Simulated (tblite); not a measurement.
**Run report: C5H9F3Si2, frequency calculation**

C5H9F3Si2, SMILES C[Si]1(C(F)=C(F)F)C[SiH2]C1, computed with GFN2-xTB harmonic vibrations, gas phase (tblite 0.8.0).

It belongs to a series of runs on one base structure; here: H on Si replaced by CF=CF2.

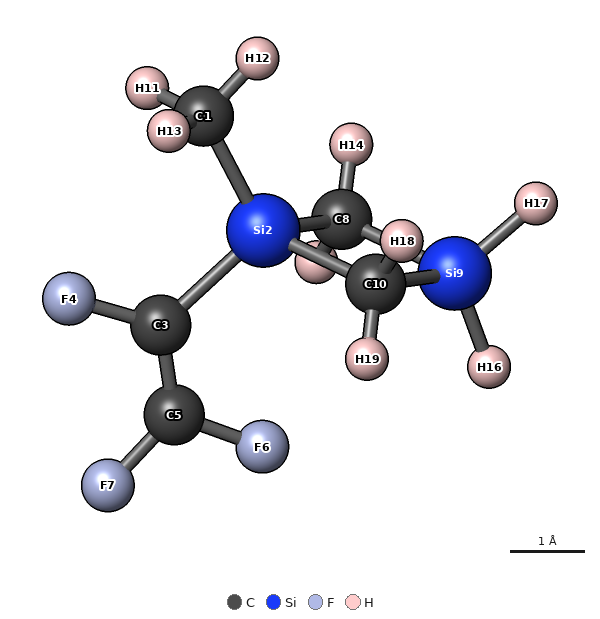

Fig. 1: The structure as given in the input (ball-and-stick view, seen at a tilt; atoms are numbered from 1 in the order of the input).

## Input file
```
{"job": {"kind": "ir", "xc": "GFN2-xTB", "basis": "xTB"}, "charge": 0, "multiplicity": 1}
C      0.341169    -2.228135     0.944048
Si     0.146316    -0.498434     0.196313
C      1.887776     0.025869    -0.387805
F      2.907788    -0.836652    -0.192173
C      2.153632     1.182741    -0.967359
F      1.205422     2.090245    -1.195661
F      3.325365     1.635328    -1.404521
C     -1.181994    -0.219981    -1.157358
Si    -2.038075     1.156756    -0.119736
C     -0.703038     0.869435     1.236302
H      0.714820    -2.934797     0.209024
H     -0.611177    -2.597621     1.309090
H      1.039205    -2.221576     1.775867
H     -1.806144    -1.085963    -1.357681
H     -0.802345     0.117677    -2.116896
H     -2.014897     2.482936    -0.728582
H     -3.391177     0.801037     0.314163
H     -1.094220     0.530744     2.191155
H     -0.088229     1.739644     1.444348
```

The first line tells a small driver script what to run in tblite; the rest is the geometry in Å.

Hardware: 1 CPU thread, shared host.

Run as:
```bash
OMP_NUM_THREADS=1 python <driver script> task.json out
```

## Log
```
mode    cm-1     km/mol
  1      26.0      0.25
  2      38.4      0.32
  3      86.5      0.70
  4      95.3      0.69
  5     103.4      0.02
  6     142.3      0.01
  7     146.7      1.20
  8     181.9      4.44
  9     186.7      8.54
 10     238.0      8.13
 11     309.5     12.02
 12     353.7      1.20
 13     419.8     28.49
 14     434.6     23.42
 15     453.5      0.97
 16     484.1      1.49
 17     487.5     12.97
 18     600.7     52.32
 19     608.3     15.28
 20     616.7      0.33
 21     657.1     49.40
 22     667.6      0.26
 23     695.4    197.63
 24     725.2     43.61
 25     737.6    141.11
 26     762.1    305.62
 27     808.8    140.13
 28     826.0    261.03
 29     841.7     58.67
 30     912.0      0.12
 31     951.0     22.42
 32    1000.1     57.29
 33    1081.4    118.60
 34    1088.7      0.02
 35    1158.3    186.45
 36    1171.3    219.07
 37    1368.2     16.99
 38    1455.2     12.94
 39    1456.9      0.09
 40    1469.9      1.32
 41    1472.9      0.02
 42    1734.7    252.27
 43    2240.4    384.05
 44    2288.7    299.72
 45    3019.2      2.50
 46    3021.9     49.85
 47    3028.1      8.04
 48    3029.5      8.94
 49    3041.1     25.96
 50    3042.4      3.21
 51    3055.0     26.39
```

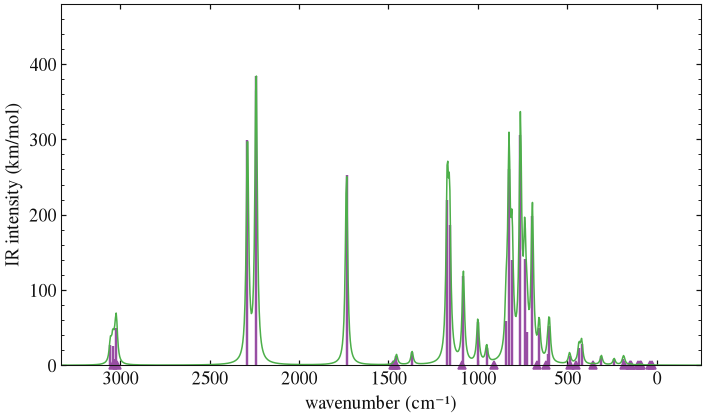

Fig. 2: Harmonic infrared spectrum, unscaled: sticks (degenerate modes added up, dark ones marked on the axis) with a Lorentzian envelope of 16 cm⁻¹ full width, scaled to the tallest stick. 51 modes from 26 to 3055 cm⁻¹, none imaginary. The strongest line is at 2240 cm⁻¹ (384 km/mol).

## Summary

| quantity | value |
| --- | --- |
| outcome | converged |
| total energy | −894.4939 eV |
| zero-point energy | 78.3720 kcal/mol |
| wall time | 3.6 s |
| peak memory | 0.18 GiB |

Hardware: one thread of Intel Xeon at 2.5 GHz. The machine was shared with other jobs.
